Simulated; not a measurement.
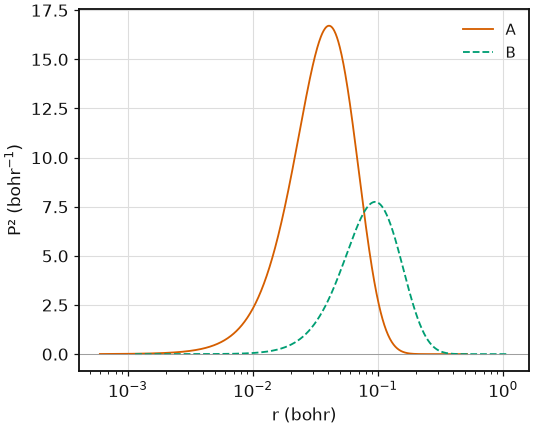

Two nuclei with the same 12 electrons, [Ne] 3s2, were computed: Po⁷²⁺; Ru³²⁺. Method: Dirac Kohn-Sham, BLYP, spin-unpolarised, spherical densities, finite nucleus; computed with the in-house radial solver.

The plot shows P² of the 2p1/2 orbital in both runs (large components where relativistic).

**Assign A and B.**

A is Po⁷²⁺ (⟨r⟩ = 0.0521 bohr, eigenvalue −22.65 keV); B is Ru³²⁺ (⟨r⟩ = 0.121 bohr, eigenvalue −4625 eV). The larger nuclear charge pulls the orbital in.

Time and hardware: two timed runs behind this took 0.08 s of wall time each, on one thread (processor not recorded).
